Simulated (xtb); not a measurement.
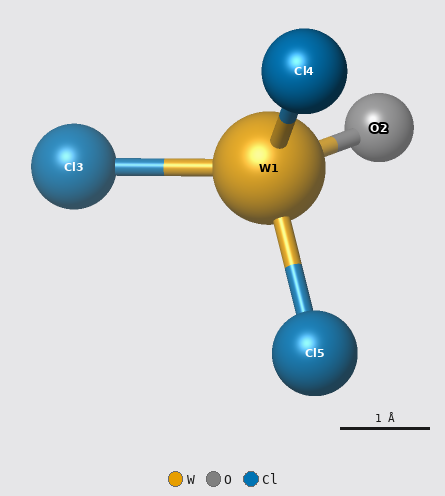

**Figure 1.** The structure as given in the input (ball-and-stick view, seen at a tilt; atoms are numbered from 1 in the order of the input). Sticks mark near contacts.

# Frequency calculation of WCl3O

WCl3O, multiplicity 2, SMILES [O]=[W]([Cl])([Cl])[Cl], computed with GFN1-xTB (xtb 6.7.1).

The geometry was optimised with GFN1-xTB.

Input file (input.xyz):
```
5
WOCl3
W      0.160286    -0.001904     0.238133
O     -0.193367    -0.017493     1.894564
Cl     2.096454     0.011307    -0.844180
Cl    -1.034634     1.717898    -0.628700
Cl    -1.028738    -1.709818    -0.659828
```

File xcontrol:
```
$hess
   step=0.02
$end
```

Run as:
```bash
xtb --gfn 1 --hess --input xcontrol -c 0 -u 1 -- input.xyz > xtb.out
```

Output:
```
* xtb version 6.7.1
   ID    Z sym.   atoms
    1   74 W      1
    2    8 O      2
    3   17 Cl     3-5

           -------------------------------------------------
          |                Calculation Setup                |
           -------------------------------------------------

          program call               : xtb --gfn 1 --hess --input xcontrol -c 0 -u 1 -- input.xyz
          coordinate file            : input.xyz
          omp threads                :                     1

           -------------------------------------------------
          |                 G F N 1 - x T B                 |
           -------------------------------------------------

      * Hamiltonian:
        H0-scaling (s, p, d)           1.850000    2.250000    2.000000
        zeta-weighting                 0.000000
      * Dispersion:
        s8                             2.400000
        a1                             0.630000
        a2                             5.000000
        s9                             0.000000
      * Repulsion:
        kExp                           1.500000
        rExp                           1.000000
      * Coulomb:
        alpha                          2.000000
        third order                    atomic
        anisotropic                    false
      * Halogen bond correction:
        rad-scale                      1.300000
        damping                        0.440000

          ...................................................
          :                      SETUP                      :
          :.................................................:
          :  # basis functions                  44          :
          :  # atomic orbitals                  40          :
          :  # shells                           14          :
          :  # electrons                        33          :
          :  # halogen bonds                     3          :
          :  max. iterations                   250          :
          :  Hamiltonian                  GFN1-xTB          :
          :  restarted?                      false          :
          :  GBSA solvation                  false          :
          :  PC potential                    false          :
          :  electronic temp.          300.0000000     K    :
          :  accuracy                    1.0000000          :
          :  -> integral cutoff          0.2500000E+02      :
          :  -> integral neglect         0.1000000E-07      :
          :  -> SCF convergence          0.1000000E-05 Eh   :
          :  -> wf. convergence          0.2000000E-04 e    :
          :  Broyden damping             0.4000000          :
          :  net charge                          0          :
          :  unpaired electrons                  1          :
          ...................................................

 iter      E             dE          RMSdq      gap      omega  full diag
   1    -19.9396626 -0.199397E+02  0.840E+00    0.81       0.0  T
   2    -19.9511689 -0.115063E-01  0.475E+00    0.85       1.0  T
   3    -19.9466777  0.449119E-02  0.192E+00    0.83       1.0  T
   4    -19.9539241 -0.724645E-02  0.568E-01    0.85       1.0  T
   5    -19.9547669 -0.842790E-03  0.270E-02    0.84       1.7  T
   6    -19.9547692 -0.232793E-05  0.785E-03    0.84       5.7  T
   7    -19.9547697 -0.468515E-06  0.166E-03    0.84      26.9  T
   8    -19.9547697 -0.346279E-08  0.550E-04    0.84      81.4  T
   9    -19.9547697 -0.141658E-08  0.577E-05    0.84     775.0  T
  10    -19.9547697 -0.116813E-10  0.467E-06    0.84    9584.6  T

   *** convergence criteria satisfied after 10 iterations ***

         #    Occupation            Energy/Eh            Energy/eV
      -------------------------------------------------------------
         1        2.0000           -0.9637199             -26.2242
       ...           ...                  ...                  ...
        11        2.0000           -0.5230229             -14.2322
        12        2.0000           -0.5224911             -14.2177
        13        2.0000           -0.5166984             -14.0601
        14        2.0000           -0.5047360             -13.7346
        15        2.0000           -0.5017098             -13.6522
        16        2.0000           -0.4992404             -13.5850
        17        1.0000           -0.3596757              -9.7873 (HOMO)
        18                         -0.3287367              -8.9454 (LUMO)
        19                         -0.2723949              -7.4122
        20                         -0.2613494              -7.1117
        21                         -0.2313949              -6.2966
        22                         -0.0891688              -2.4264
       ...                                ...                  ...
        40                          0.6405212              17.4295
      -------------------------------------------------------------
                  HL-Gap            0.0309391 Eh            0.8419 eV
             Fermi-level           -0.3868321 Eh          -10.5262 eV

 SCC (total)                   0 d,  0 h,  0 min,  0.017 sec
 SCC setup                      ...        0 min,  0.000 sec (  0.728%)
 Dispersion                     ...        0 min,  0.000 sec (  0.272%)
 classical contributions        ...        0 min,  0.000 sec (  0.150%)
 integral evaluation            ...        0 min,  0.004 sec ( 25.369%)
 iterations                     ...        0 min,  0.005 sec ( 29.106%)
 molecular gradient             ...        0 min,  0.007 sec ( 42.436%)
 printout                       ...        0 min,  0.000 sec (  1.832%)

         :::::::::::::::::::::::::::::::::::::::::::::::::::::
         ::                     SUMMARY                     ::
         :::::::::::::::::::::::::::::::::::::::::::::::::::::
         :: total energy             -19.891799221212 Eh    ::
         :: gradient norm              0.000029084460 Eh/a0 ::
         :: HOMO-LUMO gap              0.841895385702 eV    ::
         ::.................................................::
         :: SCC energy               -19.954769716904 Eh    ::
         :: -> electrostatic           0.101002679981 Eh    ::
         :: repulsion energy           0.065810747978 Eh    ::
         :: dispersion energy         -0.002840252286 Eh    ::
         :: halogen bond corr.         0.000000000000 Eh    ::
         :: add. restraining           0.000000000000 Eh    ::
         :: total charge               0.000000000000 e     ::
         :::::::::::::::::::::::::::::::::::::::::::::::::::::

           -------------------------------------------------
          |                Numerical Hessian                |
           -------------------------------------------------
step length          :   0.02000
SCC accuracy         :   0.30000
Hessian scale factor :   1.00000
frozen atoms in %    :   0.00000    0
RMS gradient         :   0.00003
estimated CPU  time      0.01 min

writing file <hessian>.

 projected vibrational frequencies (cm⁻¹)
eigval :       -0.00    -0.00    -0.00     0.00     0.00     0.00
eigval :       51.66    81.37   110.12   117.70   185.09   386.69
eigval :      391.07   403.51  1056.34
           -------------------------------------------------
          |                Property Printout                |
           -------------------------------------------------

    * Orbital Energies and Occupations

         #    Occupation            Energy/Eh            Energy/eV
      -------------------------------------------------------------
         1        2.0000           -0.9637199             -26.2242
       ...           ...                  ...                  ...
         5        2.0000           -0.5569255             -15.1547
         6        2.0000           -0.5535508             -15.0629
         7        2.0000           -0.5496214             -14.9560
         8        2.0000           -0.5381392             -14.6435
         9        2.0000           -0.5328637             -14.5000
        10        2.0000           -0.5274252             -14.3520
        11        2.0000           -0.5230229             -14.2322
        12        2.0000           -0.5224911             -14.2177
        13        2.0000           -0.5166984             -14.0601
        14        2.0000           -0.5047360             -13.7346
        15        2.0000           -0.5017098             -13.6522
        16        2.0000           -0.4992404             -13.5850
        17        1.0000           -0.3596757              -9.7873 (HOMO)
        18                         -0.3287367              -8.9454 (LUMO)
        19                         -0.2723949              -7.4122
        20                         -0.2613494              -7.1117
        21                         -0.2313949              -6.2966
        22                         -0.0891688              -2.4264
        23                         -0.0888742              -2.4184
        24                         -0.0864356              -2.3520
        25                         -0.0823006              -2.2395
        26                         -0.0821703              -2.2360
        27                         -0.0776085              -2.1118
        28                         -0.0773200              -2.1040
       ...                                ...                  ...
        40                          0.6405212              17.4295
      -------------------------------------------------------------
                  HL-Gap            0.0309391 Eh            0.8419 eV
             Fermi-level           -0.3868321 Eh          -10.5262 eV

  Mulliken/CM5 charges         n(s)   n(p)   n(d)
     1W     1.44011  1.92936   0.355  0.822  3.383
     2O    -0.60997 -0.85373   1.737  4.873  0.000
     3Cl   -0.29070 -0.37956   1.876  5.421 -0.007
     4Cl   -0.26971 -0.34803   1.876  5.396 -0.003
     5Cl   -0.26973 -0.34804   1.876  5.396 -0.003

Wiberg/Mayer (AO) data.
largest (>0.10) Wiberg bond orders for each atom

 ---------------------------------------------------------------------------
     #   Z sym  total        # sym  WBO       # sym  WBO       # sym  WBO
 ---------------------------------------------------------------------------
     1  74 W    5.490 --     2 O    2.069     4 Cl   1.151     5 Cl   1.151
                             3 Cl   1.119
     2   8 O    2.244 --     1 W    2.069
     3  17 Cl   1.247 --     1 W    1.119
     4  17 Cl   1.264 --     1 W    1.151
     5  17 Cl   1.264 --     1 W    1.151
 ---------------------------------------------------------------------------

Topologies differ in total number of bonds
Writing topology from bond orders to xtbtopo.mol

 dipole moment from electron density (au)
     X       Y       Z
   1.1254   0.0077  -0.6430  total (Debye):    3.294

           -------------------------------------------------
          |               Frequency Printout                |
           -------------------------------------------------
 projected vibrational frequencies (cm⁻¹)
eigval :       -0.00    -0.00    -0.00     0.00     0.00     0.00
eigval :       51.66    81.37   110.12   117.70   185.09   386.69
eigval :      391.07   403.51  1056.34
 reduced masses (amu)
   1: 71.29   2: 68.08   3: 97.90   4:113.24   5: 69.45   6: 60.52   7: 59.17   8: 43.04
   9: 70.51  10: 26.12  11: 35.53  12: 60.08  13: 59.42  14: 54.81  15: 29.45
 IR intensities (km·mol⁻¹)
   1:  0.26   2:  0.65   3:  0.47   4:  0.21   5:  0.58   6:  0.21   7: 68.07   8:  3.16
   9: 16.19  10: 30.62  11: 33.40  12: 75.38  13: 61.50  14: 60.79  15: 88.60
 Raman intensities (Ä⁴*amu⁻¹)
   1:  0.00   2:  0.00   3:  0.00   4:  0.00   5:  0.00   6:  0.00   7:  0.00   8:  0.00
   9:  0.00  10:  0.00  11:  0.00  12:  0.00  13:  0.00  14:  0.00  15:  0.00
 output can be read by thermo (or use thermo option).
 writing <g98.out> molden fake output.
 recommended (thermochemical) frequency scaling factor: 1.0
           -------------------------------------------------
          |             Thermodynamic Functions             |
Molecule has the following symmetry elements: (sigma)
It seems to be the Cs point group
           -------------------------------------------------

cs  symmetry found (for desy threshold:  0.10E+00) used in thermo

          ...................................................
          :                      SETUP                      :
          :.................................................:
          :  # frequencies                           9      :
          :  # imaginary freq.                       0      :
          :  linear?                             false      :
          :  only rotor calc.                    false      :
          :  symmetry                               cs      :
          :  rotational number                       1      :
          :  scaling factor                  1.0000000      :
          :  rotor cutoff                   50.0000000 cm⁻¹ :
          :  imag. cutoff                  -20.0000000 cm⁻¹ :
          :.................................................:

    mode    ω/cm⁻¹     T·S(HO)/kcal·mol⁻¹    T·S(FR)/kcal·mol⁻¹   T·S(vib)
   ------------------------------------------------------------------------
       1     51.66    -1.41705 ( 53.26%)    -1.04662 ( 46.74%)    -1.24391
       2     81.37    -1.15013 ( 87.52%)    -0.91212 ( 12.48%)    -1.12043
       3    110.12    -0.97402 ( 95.92%)    -0.82255 (  4.08%)    -0.96784
       4    117.70    -0.93551 ( 96.85%)    -0.80281 (  3.15%)    -0.93132
       5    185.09    -0.67872 ( 99.47%)    -0.66875 (  0.53%)    -0.67867
   ------------------------------------------------------------------------

   temp. (K)  partition function   enthalpy   heat capacity  entropy
                                   cal/mol     cal/K/mol   cal/K/mol   J/K/mol
 298.15  VIB   216.                 2873.891     13.791     19.610
         ROT  0.552E+06              888.752      2.981     29.254
         INT  0.119E+09             3762.643     16.772     48.864
         TR   0.518E+28             1481.254      4.968     43.034
         TOT                        5243.8974    21.7404    91.8981   384.5016

       T/K    H(0)-H(T)+PV         H(T)/Eh          T*S/Eh         G(T)/Eh
   ------------------------------------------------------------------------
    298.15    0.835668E-02    0.146981E-01    0.436637E-01   -0.289657E-01
   ------------------------------------------------------------------------

         :::::::::::::::::::::::::::::::::::::::::::::::::::::
         ::                  THERMODYNAMIC                  ::
         :::::::::::::::::::::::::::::::::::::::::::::::::::::
         :: total free energy         -19.920764883198 Eh   ::
         ::.................................................::
         :: total energy              -19.891799221212 Eh   ::
         :: zero point energy           0.006341402984 Eh   ::
         :: G(RRHO) w/o ZPVE           -0.035307064970 Eh   ::
         :: G(RRHO) contrib.           -0.028965661986 Eh   ::
         :::::::::::::::::::::::::::::::::::::::::::::::::::::

           -------------------------------------------------
          | TOTAL ENERGY              -19.891799221212 Eh   |
          | TOTAL ENTHALPY            -19.877101135869 Eh   |
          | TOTAL FREE ENERGY         -19.920764883198 Eh   |
          | GRADIENT NORM               0.000029123990 Eh/α |
          | HOMO-LUMO GAP               0.841895443501 eV   |
           -------------------------------------------------

------------------------------------------------------------------------
------------------------------------------------------------------------
 total:
 *  cpu-time:     0 d,  0 h,  0 min,  0.478 sec
 * ratio c/w:     0.994 speedup
 SCF:
 *  cpu-time:     0 d,  0 h,  0 min,  0.017 sec
 * ratio c/w:     0.992 speedup
 analytical hessian:
 *  cpu-time:     0 d,  0 h,  0 min,  0.449 sec
 * ratio c/w:     0.994 speedup
```

File vibspectrum:
```
$vibrational spectrum
#  mode     symmetry     wave number   IR intensity    selection rules
#                         cm**(-1)      (km*mol⁻¹)        IR
     1                      -0.00         0.00000          -
     2                      -0.00         0.00000          -
     3                      -0.00         0.00000          -
     4                       0.00         0.00000          -
     5                       0.00         0.00000          -
     6                       0.00         0.00000          -
     7        a             51.66        68.06983         YES
     8        a             81.37         3.16341         YES
     9        a            110.12        16.19038         YES
    10        a            117.70        30.62089         YES
    11        a            185.09        33.39758         YES
    12        a            386.69        75.38343         YES
    13        a            391.07        61.49832         YES
    14        a            403.51        60.78946         YES
    15        a           1056.34        88.59598         YES
$end
```

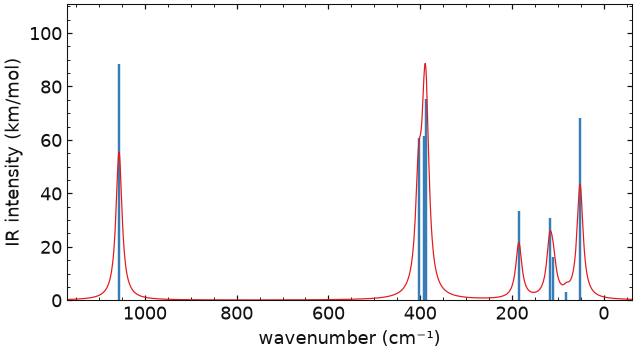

**Figure 2.** Harmonic infrared spectrum, unscaled: sticks (degenerate modes added up, dark ones marked on the axis) with a Lorentzian envelope of 16 cm⁻¹ full width, scaled to the tallest stick. 9 modes from 52 to 1056 cm⁻¹, none imaginary. The strongest line is at 1056 cm⁻¹ (89 km/mol). All modes, in cm⁻¹ (km/mol): 52 (68), 81 (3.2), 110 (16.2), 118 (31), 185 (33), 387 (75), 391 (61), 404 (61), 1056 (89).

Summary:

- outcome: converged
- electrons treated: 33
- total energy: −19.891799 hartree
- dispersion energy: −0.002840 hartree
- basis functions: 44
- zero-point energy: 0.006341 hartree
- dipole moment: 3.29 D
- wavenumbers, lowest and highest: 52 and 1056 cm⁻¹
- hardware: 1 thread of Intel Xeon @ 2.70GHz, 189 GiB of memory available, shared host
- wall time: 0.52 s
- peak memory: 0.072 GiB

Notes:

Settings chosen away from the usual ones: method = gfn1-xtb; task = frequencies; x = {"hess_step": 0.02}; geo = {"prev": "A"}. These settings are looser than, or depart from, a standard set-up, so the numbers are not reference values for this system. The record of the run, not the program, notes: no spin polarisation: high-spin states lie too high.
